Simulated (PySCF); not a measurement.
**Run report: CH5OSi, single-point calculation**

The run: single-point calculation of CH5OSi, multiplicity 2, SMILES [CH2][SiH2]O. Method and program: MP2/STO-3G, UHF (PySCF 2.14.0).

The geometry comes from this level: PBE0-D4/def2-TZVP.

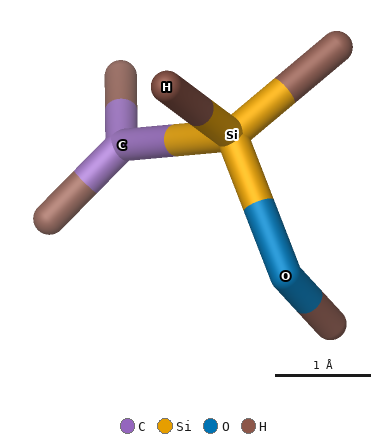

Fig. 1: The input geometry (stick view, seen at a tilt). Bond lengths as drawn: C–H 1.09 Å, C–Si 1.84 Å, H–O 0.96 Å, H–Si 1.48 to 1.49 Å and O–Si 1.65 Å.

Input file (run.py):
```python
from pyscf import gto, mp

molecule = gto.Mole()
molecule.atom = '''
C   -0.861500   0.517800  -0.791400
Si   0.654000  -0.005200   0.111100
O    0.302800  -0.724400   1.554400
H   -0.970800   0.416800  -1.867000
H   -1.703100   0.991500  -0.293300
H    1.495600   1.161100   0.480600
H    1.431000  -0.912300  -0.779800
H   -0.255800  -1.502300   1.529400
'''
molecule.verbose = 3
molecule.max_memory = 1860
molecule.basis = 'sto-3g'
molecule.charge = 0
molecule.spin = 1
molecule.build()

calc0 = molecule.UHF()
calc0.conv_tol = 1e-10
calc0.kernel()
if not calc0.converged:
    calc0 = calc0.newton().run(calc0.mo_coeff, calc0.mo_occ)

pt = mp.MP2(calc0, frozen=7).run()
e_final = pt.e_tot
print(f'total energy: {e_final:.8f} hartree')
```

Hardware: 1 thread of Arm Neoverse V1, 24 GiB of memory available, shared host.

Command:
```bash
OMP_NUM_THREADS=1 python run.py
```

The program's output:
```
WARN: HOMO -0.0719289055030481 >= LUMO -0.0719289055030481

converged SCF energy = -399.718440378381  <S^2> = 0.76646797  2S+1 = 2.0164007
E(UMP2) = -399.824407608574  E_corr = -0.105967230193534
E(SCS-UMP2) = -399.836515534041  E_corr = -0.118075155660415
total energy: -399.82440761 hartree
```

Key numbers:

- outcome: converged
- total energy: −399.824408 hartree
- SCF energy: −399.718440 hartree
- correlation energy: −0.105967 hartree
- basis functions: 24
- ⟨S²⟩: 0.766
- wall time: 0.78 s
- peak memory: 0.12 GiB
